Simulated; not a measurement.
# BPdRu3: a trial structure relaxed, part 2 of 3

The task: take a trial cell of BPdRu3 to zero force and stress.

DFT PBE, scalar-relativistic, plane waves, PAW. The steps go on from the part before.

### Step 3. Rough relaxation on the coarse mesh

The input, input.yaml:

```yaml
crystal:
  lattice:
    - [3.86565981, 0.0, 0.0]
    - [0.0, 3.86565981, 0.0]
    - [0.0, 0.0, 3.86565981]
  atoms:
    - { symbol: B, position: [0.0, 0.0, 0.0] }
    - { symbol: Ru, position: [0.0, 0.5, 0.5] }
    - { symbol: Ru, position: [0.5, 0.0, 0.5] }
    - { symbol: Ru, position: [0.5, 0.5, 0.0] }
    - { symbol: Pd, position: [0.5, 0.5, 0.5] }
basis:
  ecutwfc: 420
kpoints:
  mp_grid: { grid: [4, 4, 4] }
hamiltonian:
  xc: pbe
scf:
  occupations: { method: gaussian, width: 0.1 }
  lower_state_search: "off"
output:
  forces: true
  stress: true
  eigenvalues: true
relax:
  adjacent_minimum: "off"
  f_tol: 0.04
  max_steps: 70
  cell: { stress_tol: 0.4 }
```

Command:

```console
$ dft run input.yaml --threads 1 --pin off --max-ram 2560MiB --backend cpu --events-out ev --progress --plain --runs-dir out
```

The log of the run:

```text
Warning: RAYON_NUM_THREADS=1 ignored (pool sized by the plan → 1); use --threads N
Engine: dft, x86_64-unknown-linux-gnu
Pseudopotentials: kind: paw
Pseudopotential: B, paw, valence charge 3, recommended cutoff 420 eV (normal), B.paw
Pseudopotential: Ru, paw, valence charge 16, recommended cutoff 420 eV (normal), Ru.paw
Pseudopotential: Pd, paw, valence charge 18, recommended cutoff 420 eV (normal), Pd.paw
Functional definition: PBE
  parameter kappa = 0.804
  parameter beta = 0.06672455060314922
  exchange = pbe_x(kappa = kappa, mu = beta*pi^2/3)
  correlation = pbe_c(beta = beta)
Crystal: 5 atoms, lattice volume = 57.766 Å³
Basis set: ecut = 420 eV, 1141 PW (Γ), exchange–correlation on 54×54×54 points (8 copies of the dense FFT grid, shifted against one another)
Bands: 42, of which v1, the nominal top of the filled ones, is band 35 counted from 1 (34 counted from 0)
Symmetry: 48 space group operations
Space group: Pm-3m (ITA 221), of the structure as read, at distance tolerance 3.9e-5 Å
k-points: 10 of 64
Non-local potential: B, projectors of the file, l = 0: 2, l = 1: 2, l = 2: 1
Non-local potential: Ru, projectors of the file, l = 0: 3, l = 1: 2, l = 2: 2, l = 3: 1
Non-local potential: Pd, projectors of the file, l = 0: 2, l = 1: 2, l = 2: 2, l = 3: 1
PAW form: soft (Blöchl's): semilocal exchange-correlation on the pseudo side does not see the compensation charge
PAW one-centre angular grid: B, 110 points (default); XC on 64 Gauss nodes
PAW one-centre angular grid: Ru, 590 points (default); XC on 64 Gauss nodes
PAW one-centre angular grid: Pd, 590 points (default); XC on 64 Gauss nodes
Initial density: superposition of atomic densities (neutral atoms: chi_scale 0, normalization atom), corrected by the library's trained network
Initial wavefunctions: pseudopotential atomic-orbital guess
Functional: x = pbe(κ = 0.804, μ = 0.2195149727645171), c = pbe(β = 0.06672455060314922)
SCF iter   1: F=—  HF=-24732.896189 eV  |F-HF|=—  |Δ(HF+E_count)|=         —  Δρ=3.80e-2  dr2=9.16e-1  ethr=1.77e-3  ⟨swp⟩=5.8  Hψ=1558  notcnv=0
preconditioner: auto → Kerker (q_TF=auto, 2.810 Å⁻¹)  [metal: Δε(μ)=0.024 eV  Ē_g=7.678 eV  σ=0.100 eV  W_gap=0.13  n_scr=18 (ndim 8)  ℏωp=29.7 eV  f_vac=0.000  D(μ)=8.19/eV (n_scr^D=122)]
SCF iter   2: F=—  HF=-24732.794932 eV  |F-HF|=—  |Δ(HF+E_count)|=   1.01e-1  Δρ=1.60e-2  dr2=1.79e-1  ethr=1.33e-3  ⟨swp⟩=1.9  Hψ=544  notcnv=0  defer=9
SCF iter   3: F=—  HF=-24732.761950 eV  |F-HF|=—  |Δ(HF+E_count)|=   3.30e-2  Δρ=3.18e-3  dr2=6.51e-3  ethr=2.60e-4  ⟨swp⟩=2.0  Hψ=632  notcnv=0  defer=11
SCF iter   4: F=—  HF=-24732.760908 eV  |F-HF|=—  |Δ(HF+E_count)|=   1.04e-3  Δρ=5.19e-4  dr2=7.97e-5  ethr=9.43e-6  ⟨swp⟩=2.4  Hψ=656  notcnv=0  defer=12
SCF iter   5: F=—  HF=-24732.760873 eV  |F-HF|=—  |Δ(HF+E_count)|=   3.46e-5  Δρ=8.39e-5  dr2=3.55e-6  ethr=1.16e-7  ⟨swp⟩=2.1  Hψ=744  notcnv=0  defer=14
SCF iter   6: F=—  HF=-24732.760873 eV  |F-HF|=—  |Δ(HF+E_count)|=   3.13e-8  Δρ=2.28e-5  dr2=2.29e-7  ethr=5.15e-9  ⟨swp⟩=2.0  Hψ=708  notcnv=0  defer=14
SCF iter   7: F=-24732.760873 eV  HF=-24732.760873 eV  |F-HF|=3.71e-9  |Δ(HF+E_count)|=   1.27e-8  Δρ=4.55e-6  dr2=1.17e-8  ethr=1.45e-10  ⟨swp⟩=8.8  Hψ=1686  notcnv=0
SCF 1 converged in 7 iterations: F = -24732.760873 eV  dr2 = 1.17e-8
relax step   1: F+E_penalty+E_count = -24732.76087306 eV  Δ(F+E_penalty+E_count) = +0.000e0 eV  max|allowed force component| = 3.558e-29 eV/Å  Δτ_max = 0.0000 Å  P = +220.048 GPa  Ω = 57.766 Å³  (7 SCF iters, dr2 threshold 1.00e-7 eV, accepted)
Crystal: 5 atoms, lattice volume = 66.633 Å³
Basis set: ecut = 420 eV, 1309 PW (Γ), exchange–correlation on 54×54×54 points (8 copies of the dense FFT grid, shifted against one another)
Initial density: handed on by an earlier stage of this run
Initial wavefunctions: those handed on with the density
iter 1 solved again at ethr=4.60e-4 eV; its pass at ethr=3.10e-3 eV (dr2=3.18e-1 eV) is discarded
SCF iter   1: F=—  HF=-24741.838013 eV  |F-HF|=—  |Δ(HF+E_count)|=         —  Δρ=1.79e-2  dr2=3.19e-1  ethr=4.60e-4  ⟨swp⟩=1.0  Hψ=2133  notcnv=0
preconditioner: auto → Kerker (q_TF=auto, 2.744 Å⁻¹)  [metal: Δε(μ)=0.024 eV  Ē_g=6.698 eV  σ=0.100 eV  W_gap=0.13  n_scr=26 (ndim 8)  ℏωp=27.7 eV  f_vac=0.000  D(μ)=11.93/eV (n_scr^D=202)]
SCF iter   2: F=—  HF=-24741.789993 eV  |F-HF|=—  |Δ(HF+E_count)|=   4.80e-2  Δρ=1.03e-2  dr2=1.25e-1  ethr=4.60e-4  ⟨swp⟩=1.1  Hψ=422  notcnv=0
SCF iter   3: F=—  HF=-24741.761352 eV  |F-HF|=—  |Δ(HF+E_count)|=   2.86e-2  Δρ=1.63e-3  dr2=1.80e-3  ethr=1.81e-4  ⟨swp⟩=2.0  Hψ=613  notcnv=0
SCF iter   4: F=—  HF=-24741.760872 eV  |F-HF|=—  |Δ(HF+E_count)|=   4.80e-4  Δρ=4.84e-4  dr2=2.91e-4  ethr=2.61e-6  ⟨swp⟩=2.5  Hψ=725  notcnv=0  defer=1
SCF iter   5: F=—  HF=-24741.760942 eV  |F-HF|=—  |Δ(HF+E_count)|=   7.01e-5  Δρ=1.87e-4  dr2=2.20e-5  ethr=4.21e-7  ⟨swp⟩=2.3  Hψ=642  notcnv=0  defer=1
SCF iter   6: F=—  HF=-24741.760938 eV  |F-HF|=—  |Δ(HF+E_count)|=   3.71e-6  Δρ=4.49e-5  dr2=1.25e-6  ethr=3.19e-8  ⟨swp⟩=2.0  Hψ=589  notcnv=0  defer=1
SCF iter   7: F=-24741.760938 eV  HF=-24741.760938 eV  |F-HF|=4.02e-9  |Δ(HF+E_count)|=   3.39e-8  Δρ=1.11e-5  dr2=6.04e-8  ethr=7.25e-10  ⟨swp⟩=5.6  Hψ=1509  notcnv=0
SCF 2 converged in 7 iterations: F = -24741.760938 eV  dr2 = 6.04e-8
relax step   2: F+E_penalty+E_count = -24741.76093836 eV  Δ(F+E_penalty+E_count) = -9.000e0 eV  max|allowed force component| = 1.637e-28 eV/Å  Δτ_max = 0.0000 Å  P = +116.667 GPa  Ω = 66.633 Å³  energy of the carried Pulay correction = -1.437e-2 eV  (7 SCF iters, dr2 threshold 5.00e-7 eV, accepted)
Crystal: 5 atoms, lattice volume = 76.363 Å³
Basis set: ecut = 420 eV, 1503 PW (Γ), exchange–correlation on 54×54×54 points (8 copies of the dense FFT grid, shifted against one another)
iter 1 solved again at ethr=6.77e-4 eV; its pass at ethr=3.10e-3 eV (dr2=4.67e-1 eV) is discarded
SCF iter   1: F=—  HF=-24746.862612 eV  |F-HF|=—  |Δ(HF+E_count)|=         —  Δρ=1.61e-2  dr2=4.67e-1  ethr=6.77e-4  ⟨swp⟩=1.0  Hψ=1779  notcnv=0
preconditioner: auto → Kerker (q_TF=auto, 2.683 Å⁻¹)  [metal: Δε(μ)=0.035 eV  Ē_g=5.744 eV  σ=0.100 eV  W_gap=0.19  n_scr=26 (ndim 8)  ℏωp=25.8 eV  f_vac=0.000  D(μ)=13.80/eV (n_scr^D=250)]
SCF iter   2: F=—  HF=-24746.808462 eV  |F-HF|=—  |Δ(HF+E_count)|=   5.41e-2  Δρ=9.34e-3  dr2=1.68e-1  ethr=6.76e-4  ⟨swp⟩=1.1  Hψ=422  notcnv=0
SCF iter   3: F=—  HF=-24746.775852 eV  |F-HF|=—  |Δ(HF+E_count)|=   3.26e-2  Δρ=1.61e-3  dr2=5.21e-3  ethr=2.43e-4  ⟨swp⟩=1.9  Hψ=565  notcnv=0
SCF iter   4: F=—  HF=-24746.774947 eV  |F-HF|=—  |Δ(HF+E_count)|=   9.04e-4  Δρ=6.03e-4  dr2=3.22e-4  ethr=7.55e-6  ⟨swp⟩=2.2  Hψ=669  notcnv=0  defer=1
SCF iter   5: F=—  HF=-24746.775520 eV  |F-HF|=—  |Δ(HF+E_count)|=   5.72e-4  Δρ=1.75e-4  dr2=2.50e-5  ethr=4.66e-7  ⟨swp⟩=2.0  Hψ=633  notcnv=0  defer=1
SCF iter   6: F=—  HF=-24746.775518 eV  |F-HF|=—  |Δ(HF+E_count)|=   1.21e-6  Δρ=5.47e-5  dr2=2.33e-6  ethr=3.62e-8  ⟨swp⟩=2.3  Hψ=618  notcnv=0  defer=1
SCF iter   7: F=-24746.775519 eV  HF=-24746.775519 eV  |F-HF|=2.62e-8  |Δ(HF+E_count)|=   1.80e-7  Δρ=1.58e-5  dr2=1.44e-7  ethr=7.25e-10  ⟨swp⟩=6.0  Hψ=1704  notcnv=0
SCF 3 converged in 7 iterations: F = -24746.775519 eV  dr2 = 1.44e-7
relax step   3: F+E_penalty+E_count = -24746.77551864 eV  Δ(F+E_penalty+E_count) = -5.015e0 eV  max|allowed force component| = 8.057e-29 eV/Å  Δτ_max = 0.0000 Å  P = +54.771 GPa  Ω = 76.363 Å³  energy of the carried Pulay correction = -2.797e-2 eV  (7 SCF iters, dr2 threshold 5.00e-7 eV, accepted)
[... from here on, the SCF cycles and remarks between the steps are left out ...]
relax step   4: F+E_penalty+E_count = -24749.02211374 eV  Δ(F+E_penalty+E_count) = -2.247e0 eV  max|allowed force component| = 8.709e-29 eV/Å  Δτ_max = 0.0000 Å  P = +14.918 GPa  Ω = 87.283 Å³  energy of the carried Pulay correction = -4.111e-2 eV  (8 SCF iters, dr2 threshold 5.00e-7 eV, accepted)
relax step   5: F+E_penalty+E_count = -24749.26039055 eV  Δ(F+E_penalty+E_count) = -2.383e-1 eV  max|allowed force component| = 2.663e-29 eV/Å  Δτ_max = 0.0000 Å  P = -3.078 GPa  Ω = 94.309 Å³  energy of the carried Pulay correction = -4.860e-2 eV  (7 SCF iters, dr2 threshold 5.00e-7 eV, accepted)
relax step   6: F+E_penalty+E_count = -24749.27433018 eV  Δ(F+E_penalty+E_count) = -1.394e-2 eV  max|allowed force component| = 5.838e-30 eV/Å  Δτ_max = 0.0000 Å  P = -0.064 GPa  Ω = 93.028 Å³  energy of the carried Pulay correction = -4.728e-2 eV  (6 SCF iters, dr2 threshold 5.00e-7 eV, accepted)
relax step   7: F+E_penalty+E_count = -24749.84819886 eV  Δ(F+E_penalty+E_count) = -5.739e-1 eV  max|allowed force component| = 1.050e-29 eV/Å  Δτ_max = 0.0000 Å  P = +9.507 GPa  Ω = 93.028 Å³  stress off target by 9.51e0 GPa  SCF on the basis re-selected at this cell (its energy is not comparable with the rows above)  (8 SCF iters)
relax step   8: F+E_penalty+E_count = -24750.00932920 eV  Δ(F+E_penalty+E_count) = -1.611e-1 eV  max|allowed force component| = 1.713e-29 eV/Å  Δτ_max = 0.0000 Å  P = +3.694 GPa  Ω = 97.069 Å³  energy of the carried Pulay correction = -2.341e-3 eV  (7 SCF iters, dr2 threshold 5.00e-7 eV, accepted)
relax step   9: F+E_penalty+E_count = -24750.04218704 eV  Δ(F+E_penalty+E_count) = -3.286e-2 eV  max|allowed force component| = 5.685e-29 eV/Å  Δτ_max = 0.0000 Å  P = +0.475 GPa  Ω = 99.823 Å³  energy of the carried Pulay correction = -4.541e-3 eV  (6 SCF iters, dr2 threshold 5.00e-7 eV, accepted)
relax step  10: F+E_penalty+E_count = -24750.04245961 eV  Δ(F+E_penalty+E_count) = -2.726e-4 eV  max|allowed force component| = 1.730e-29 eV/Å  Δτ_max = 0.0000 Å  P = +0.030 GPa  Ω = 100.243 Å³  energy of the carried Pulay correction = -4.927e-3 eV  (6 SCF iters, dr2 threshold 5.00e-7 eV, accepted)
iter 1 solved again at ethr=1.21e-7 eV; its pass at ethr=3.10e-3 eV (dr2=8.35e-5 eV) is discarded
SCF iter   1: F=—  HF=-24750.044950 eV  |F-HF|=—  |Δ(HF+E_count)|=         —  Δρ=2.41e-4  dr2=4.21e-6  ethr=1.21e-7  ⟨swp⟩=3.0  Hψ=2638  notcnv=0
preconditioner: auto → Kerker (q_TF=auto, 2.564 Å⁻¹)  [metal: Δε(μ)=0.022 eV  Ē_g=4.103 eV  σ=0.100 eV  W_gap=0.12  n_scr=26 (ndim 8)  ℏωp=22.6 eV  f_vac=0.000  D(μ)=15.36/eV (n_scr^D=250)]
SCF iter   2: F=—  HF=-24750.045205 eV  |F-HF|=—  |Δ(HF+E_count)|=   2.55e-4  Δρ=1.20e-4  dr2=8.74e-7  ethr=6.10e-9  ⟨swp⟩=2.5  Hψ=640  notcnv=0
SCF iter   3: F=—  HF=-24750.045267 eV  |F-HF|=—  |Δ(HF+E_count)|=   6.19e-5  Δρ=1.89e-5  dr2=3.60e-8  ethr=1.27e-9  ⟨swp⟩=2.8  Hψ=813  notcnv=0
iter 4 did not close the SCF: its close was put off for the readings that it lacked (scf_convergence_deferred on its scf_iter line)
SCF iter   4: F=-24750.045268 eV  HF=-24750.045268 eV  |F-HF|=9.46e-11  |Δ(HF+E_count)|=   1.22e-6  Δρ=1.99e-6  dr2=2.51e-9  ethr=5.22e-11  ⟨swp⟩=2.0  Hψ=559  notcnv=0
iter 5 did not close the SCF: its close was put off for the readings that it lacked (scf_convergence_deferred on its scf_iter line)
SCF iter   5: F=-24750.045268 eV  HF=-24750.045268 eV  |F-HF|=2.58e-10  |Δ(HF+E_count)|=   1.18e-9  Δρ=5.48e-7  dr2=2.57e-10  ethr=3.64e-12  ⟨swp⟩=1.5  Hψ=554  notcnv=0
SCF iter   6: F=-24750.045268 eV  HF=-24750.045268 eV  |F-HF|=7.28e-12  |Δ(HF+E_count)|=  3.13e-10  Δρ=1.30e-7  dr2=2.65e-11  ethr=1.00e-12  ⟨swp⟩=2.0  Hψ=1184  notcnv=0
SCF 11 converged in 6 iterations: F = -24750.045268 eV  dr2 = 2.65e-11
relax step  11: F+E_penalty+E_count = -24750.04526793 eV  Δ(F+E_penalty+E_count) = -2.808e-3 eV  max|allowed force component| = 3.274e-29 eV/Å  Δτ_max = 0.0000 Å  P = -0.055 GPa  Ω = 100.243 Å³  stress off target by 5.50e-2 GPa  SCF on the basis re-selected at this cell (its energy is not comparable with the rows above)  (6 SCF iters)
basis re-selected at this cell: Δ(F+E_penalty+E_count) = -2.808e-3 eV, ΔP = -0.085 GPa vs the last step (what re-selecting the basis moved, of the pressure what is left beyond the Pulay correction that the steps carried, after the strain that the cell walked since its last selection, with what the two solves' SCF thresholds leave and, on support functions, any second-order correction that the steps lacked; it is no measure of the basis error at this ecutwfc). This SCF's stress stands 5.50e-2 GPa from its target on what of the cell is left free (relax.cell.stress_tol is 4.00e-1 GPa) and its largest allowed force component is 3.27e-29 eV/Å (relax.f_tol is 4.00e-2 eV/Å): within both
SCF converged after 6 iterations
Free energy (F): -24750.045268 eV
Harris-Foulkes:  -24750.045268 eV  (|F-HF|=7.28e-12)
Internal energy: -24749.968532 eV  (E = F + TS)
E sigma→0 (E₀):  -24750.006900 eV
Entropy (-TS):   -0.076736 eV (-15.347 meV/atom)
Fermi energy:    11.589592 eV
--- Per-component energies (eV) ---
  E_band       = -987.860246
  E_kinetic    = 2086.715874
  E_local      = -10117.660068  (includes V_loc(G=0)·N_el)
  E_nonlocal   = 1272.809599
  E_hartree    = 3861.267129
  E_xc         = -758.335062
  E_vxc        = -948.246422  (∫ρ·V_xc dr)
  E_paw        = -14215.125857  (= ΣΔE_a)
  E_vpaw       = -1004.012859  (= ΣTr[D̂ρ^β])
  E_aug_tail   = -0.000378  (compensation charges beyond the density's cutoff)
  E_ewald      = -6879.639770
  E_smearing   = -0.076736  (= −TS)
  E_closure    = 0.000000  (closes the sum)
  Σ components = -24750.045268   (vs F -24750.045268, Δ=0.00e0)
--- Forces (eV/Å), atoms counted from 1 ---
  atom   1  B     -0.00000000    -0.00000000     0.00000000
  atom   2  Ru    -0.00000000     0.00000000     0.00000000
  atom   3  Ru    -0.00000000     0.00000000     0.00000000
  atom   4  Ru     0.00000000     0.00000000     0.00000000
  atom   5  Pd     0.00000000    -0.00000000    -0.00000000
  max |Σ_I F_I| component: 5.72e-29 eV/Å
--- Stress (GPa, compression-positive) ---
       -0.054990       0.000000       0.000000
        0.000000      -0.054990      -0.000000
        0.000000      -0.000000      -0.054990
  P = ⅓ Tr σ = -0.0550 GPa (-0.550 kbar)
--- Band table (eV; the first three rows and the last of 10) ---
  k-point 0: bands = ["-75.0081", "-60.6653", "-60.6570", "-60.6570", "-40.8014", "-40.8014", "-40.8014", "-31.0885", "-31.0885", "-31.0885", "-30.4517", "-30.4517", "-30.4517", "-30.4437", "-30.4437", "-30.4437", "4.6304", "4.6304", "4.7830", "5.2716", "5.2716", "5.2716", "6.5828", "9.6751", "9.6751", "11.0478", "11.0478", "11.0478", "11.7500", "11.7500", "11.7500", "11.7655", "11.7655", "11.7655", "11.7692", "11.8733", "11.8733", "11.8733", "12.1438", "13.3344", "13.3344", "15.9667"]
  k-point 1: bands = ["-75.0080", "-60.6647", "-60.6591", "-60.6570", "-40.8013", "-40.8013", "-40.7796", "-31.1323", "-31.0882", "-31.0882", "-30.4528", "-30.4512", "-30.4512", "-30.4454", "-30.4454", "-30.4440", "4.6394", "4.8909", "5.2910", "5.4081", "5.5383", "5.5383", "6.8253", "9.3074", "9.9755", "10.4500", "10.4500", "10.6553", "10.7854", "10.7854", "10.9989", "11.7333", "11.7333", "11.7481", "11.7504", "11.8673", "12.2806", "12.6596", "13.0503", "13.0503", "13.2896", "15.2352"]
  k-point 2: bands = ["-75.0078", "-60.6629", "-60.6625", "-60.6570", "-40.8011", "-40.8011", "-40.7576", "-31.1762", "-31.0878", "-31.0878", "-30.4539", "-30.4502", "-30.4502", "-30.4477", "-30.4477", "-30.4443", "4.6482", "5.0998", "5.3106", "5.8697", "5.8697", "6.1539", "7.5776", "9.0377", "9.6324", "9.7069", "9.7069", "10.4582", "10.4985", "10.4985", "10.9479", "11.0573", "11.3942", "11.7093", "11.7093", "11.7333", "11.7509", "12.3530", "13.2546", "13.9158", "13.9158", "15.4550"]
  k-point 9: bands = ["-75.0072", "-60.6629", "-60.6629", "-60.6629", "-40.7570", "-40.7570", "-40.7570", "-31.2318", "-31.1481", "-31.1481", "-30.4870", "-30.4870", "-30.4870", "-30.4141", "-30.4141", "-30.4141", "6.4547", "6.6278", "6.6278", "6.6278", "6.8588", "6.8588", "8.1336", "8.1336", "8.1336", "10.0062", "10.0062", "10.0062", "10.1994", "10.1994", "10.1994", "10.3110", "11.3542", "11.4419", "11.4419", "11.4419", "11.5114", "11.5114", "11.8460", "11.8460", "11.8460", "14.7366"]
--- Relaxed structure (9 steps of the walk, 9 accepted, 2 SCFs on fresh bases) ---
  F+E_penalty+E_count = -24750.04526793 eV   max|allowed force component| = 3.274e-29 eV/Å   (the final SCF, on the basis selected at the relaxed cell)
  cell:  # Å, volume = 100.2431 Å³
    - [4.645346904225892, -5.8439936750000195e-33, 3.081487911019578e-33]
    - [-1.0209434882277752e-32, 4.645346904225892, 0.0]
    - [1.0271626370065262e-33, 0.0, 4.645346904225893]
  atoms:
    - { symbol: B, position: [1.0379480473656651e-37, -1.2001274312079029e-37, -1.1676915517654577e-37] }
    - { symbol: Ru, position: [-1.5504348954337378e-36, 0.5, 0.49999999999999994] }
    - { symbol: Ru, position: [0.5, 3.1787158957297176e-37, 0.49999999999999994] }
    - { symbol: Ru, position: [0.5, 0.5, 1.2974350572233912e-38] }
    - { symbol: Pd, position: [0.5, 0.5, 0.49999999999999994] }
```

Run time: 37 s. Hardware: 1 thread of Intel Xeon at 2.70GHz, shared host; peak memory 0.41 GiB.

Relaxation path:

| step | energy from step 1 (eV/cell) | largest force component (eV/Å) | pressure (GPa) | volume (Å³) |
| --- | --- | --- | --- | --- |
| 1 | 0.0000 | 0.0000 | 220.05 | 57.77 |
| 2 | -9.0001 | 0.0000 | 116.67 | 66.63 |
| 3 | -14.0146 | 0.0000 | 54.77 | 76.36 |
| 4 | -16.2612 | 0.0000 | 14.92 | 87.28 |
| 5 | -16.4995 | 0.0000 | -3.08 | 94.31 |
| 6 | -16.5135 | 0.0000 | -0.06 | 93.03 |
| 7 | -17.0873 | 0.0000 | 9.51 | 93.03 |
| 8 | -17.2485 | 0.0000 | 3.69 | 97.07 |
| 9 | -17.2813 | 0.0000 | 0.47 | 99.82 |
| 10 | -17.2816 | 0.0000 | 0.03 | 100.24 |
| 11 | -17.2844 | 0.0000 | -0.05 | 100.24 |

Step 1 is the start. Steps 7, 11 each repeat the geometry before them on a plane-wave basis chosen anew, so the energy can jump there without any move.

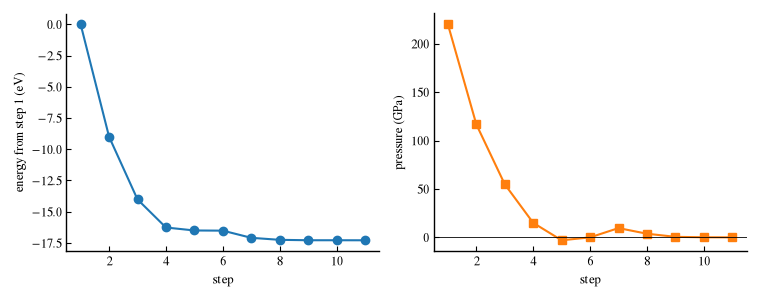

Energy and pressure along the relaxation.

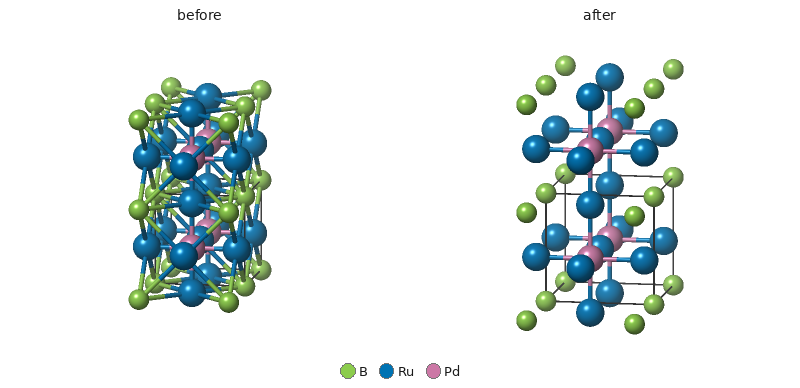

The structure before (left) and after (right) the relaxation, drawn at the same scale.

|  | before | after | change |
| --- | --- | --- | --- |
| a (Å) | 3.866 | 4.645 | +20.2 % |
| b (Å) | 3.866 | 4.645 | +20.2 % |
| c (Å) | 3.866 | 4.645 | +20.2 % |
| volume (Å³/atom) | 11.55 | 20.05 | +73.5 % |
| shortest distance (Å) | 1.933 | 2.323 | +20.2 % |
| space group (0.01 Å) | Pm-3m | Pm-3m | same |

The run keeps the 48 symmetry operations of the start, so it could not have lowered the symmetry.

### Step 4. Spin check on a coarse mesh

The input, input.yaml:

```yaml
crystal:
  lattice:
    - [4.6453469042, 0.0, 0.0]
    - [0.0, 4.6453469042, 0.0]
    - [0.0, 0.0, 4.6453469042]
  atoms:
    - { symbol: B, position: [0.0, 0.0, 0.0] }
    - { symbol: Ru, position: [0.0, 0.5, 0.5], spin: 1.0 }
    - { symbol: Ru, position: [0.5, 0.0, 0.5], spin: 1.0 }
    - { symbol: Ru, position: [0.5, 0.5, 0.0], spin: 1.0 }
    - { symbol: Pd, position: [0.5, 0.5, 0.5], spin: 1.0 }
basis:
  ecutwfc: 420
kpoints:
  mp_grid: { grid: [4, 4, 4] }
hamiltonian:
  xc: pbe
scf:
  occupations: { method: gaussian, width: 0.1 }
  lower_state_search: "off"
output:
  forces: true
  stress: true
  eigenvalues: true
  populations: true
magnetization:
  spin_polarized: true
```

Command:

```console
$ dft run input.yaml --threads 1 --pin off --max-ram 2560MiB --backend cpu --events-out ev --progress --plain --runs-dir out
```

The log of the run (excerpt; [...] marks lines left out):

```text
[...]
SCF converged after 18 iterations
Magnetization: 5.7411 μB (37.3706 up, 31.6294 down)
Absolute magnetization: 6.4667 μB (∫|ρ↑−ρ↓|, with the PAW one-centre terms)
Spin contamination: 0.1732 ħ² per cell (⟨S²⟩ above its minimum at these occupations)
[...]
        0.000000       4.505630       0.000000
        0.000000       0.000000       4.505630
  P = ⅓ Tr σ = 4.5056 GPa (45.056 kbar)
--- Band table (eV; the first three rows and the last of 20) ---
[...]
--- Löwdin populations: 5 sites ---
  site symbol       q [e]    m [muB]
     0      B      3.4764    -0.3611
     1     Ru     16.0210     1.8861
     2     Ru     16.0210     1.8861
     3     Ru     16.0210     1.8861
     4     Pd     16.9099     0.5155
  spilling = 0.007982 (of n_electrons = 69.000000)
```

Run time: 9.3 s. Hardware: 1 thread of Intel Xeon at 2.70GHz, shared host; peak memory 0.42 GiB.

By site:

```
atom  moment in the atom's sphere (μB)  Löwdin electrons
  B1                             -0.25              3.48
 Ru2                              1.55             16.02
 Ru3                              1.55             16.02
 Ru4                              1.55             16.02
 Pd5                              0.54             16.91
```

The Löwdin counts miss 0.55 of the 69 electrons, which the atomic orbitals do not span, so they are no charges.

The same cell is solved with trial moments on Pd and Ru. The largest site moment that stays is 1.55 μB and the cell's total 5.74 μB. The workflow keeps spin only above 0.25 μB on a site, so spin is kept from here on.

(Part 2 of 3 ends here.)
